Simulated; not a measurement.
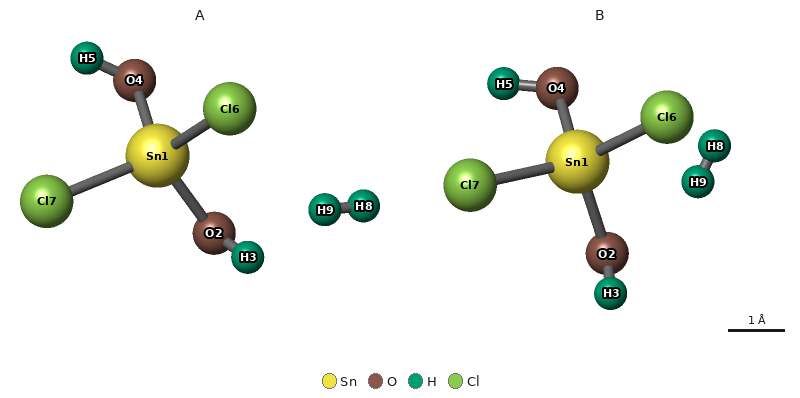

Two geometries of SnH4O2Cl2, drawn at one scale. One is the start of a relaxation, the other its converged end. Style: ball-and-stick. Shown at a tilt.

Computed with RKS PBE/def2-SVP. Settings: no spin polarisation; force threshold 0.03 eV/Å; at most 50 steps.

### Which one is relaxed?

Structure A is the relaxed one. The run was meant to prepare an end point of a later path (reaction) calculation, from a guessed geometry; whether the relaxed structure still is that end point isn't judged here. The largest move after the best rigid fit is that of H8, 1.68 Å. By element the largest moves are H 1.68 Å, Cl 0.83 Å, O 0.49 Å, Sn 0.42 Å. Among the contacts that change: H8–H9 0.723 → 0.770 Å, Sn1–O2 1.974 → 1.990 Å, Sn1–Cl6 2.345 → 2.359 Å, Sn1–Cl7 2.365 → 2.359 Å. Bond angles that change, for instance: O2–Sn1–Cl6 113.0° → 109.1°, O2–Sn1–Cl7 108.6° → 112.0°, O4–Sn1–Cl6 110.4° → 112.7°. Among other motions, groups turn about Sn1–O4 by about 40°, Sn1–O2 by about 40°. After 22 accepted moves (23 points after the start) the energy has fallen by 12.8 kJ/mol. Largest force component: 1.3 eV/Å at the start, 0.0051 eV/Å at the end. The line search rejected the trial step at point 7 of the run, counted from 0. The forces were under the threshold at step 14 (counted from 0), but the run went on from there.

Limits of the set-up: the start holds two separate molecules, 2.2 Å apart at their closest, whose relative position is a soft coordinate and is computed without a dispersion correction.

Time and hardware: the PBE/def2-SVP relaxation behind this (9 atoms in its input) took 23 s of wall time on 4 threads of Arm Neoverse V2, with a peak memory of 0.17 GiB. Launch command: `dft run input.yaml --threads 4 --pin off --max-ram 5120MiB --backend cpu --events-out ev --progress --plain --runs-dir out`. The host was shared with other jobs. The program was a development build.
